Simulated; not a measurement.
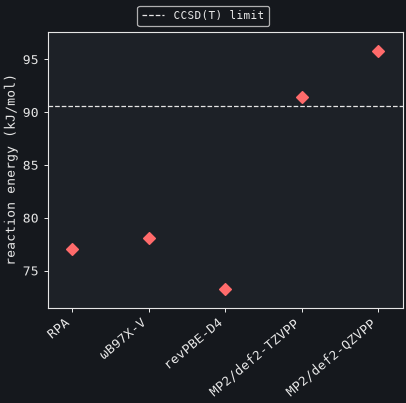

Electronic reaction energy of C₂H₇NZn (C[CH2][Zn][NH2]) → C₂H₇NZn (C[N](C)[ZnH]) (SMILES in brackets) at several levels (functionals in def2-TZVPP unless a basis is named), isolated molecules at PBE0-D4 triple-zeta geometries, minima by their frequencies, no zero-point or thermal terms. The line is frozen-core CCSD(T) at the basis limit (MP2 extrapolated from triple and quadruple zeta, plus CCSD(T) less MP2 in a smaller set). Choice of cores on heavy atoms: Zn/Cu 3s3p. RPA holds a correlation term that converges slowly with the basis, so part of the distance to the limit is basis error. The distance of MP2/def2-TZVPP and MP2/def2-QZVPP to the limit includes basis error. The limit lies 7.3 kJ/mol from CCSD(T)/def2-TZVPP, so the line itself is uncertain by a part of that.

Q: Which level comes closest to the line (CCSD(T) limit), and which misses most?

A: Closest MP2/def2-TZVPP (91.4 kJ/mol), against 90.6 kJ/mol; farthest revPBE-D4 (73.3 kJ/mol).

Q: Give the values.

A:
```tsv
level	kJ/mol	less CCSD(T) limit
RPA	77.0	−13.6
ωB97X-V	78.1	−12.5
revPBE-D4	73.3	−17.3
MP2/def2-TZVPP	91.4	0.8
MP2/def2-QZVPP	95.8	5.2
CCSD(T) limit	90.6	0.0
```

Note: no scalar relativity up to krypton; one conformer of each flexible molecule.
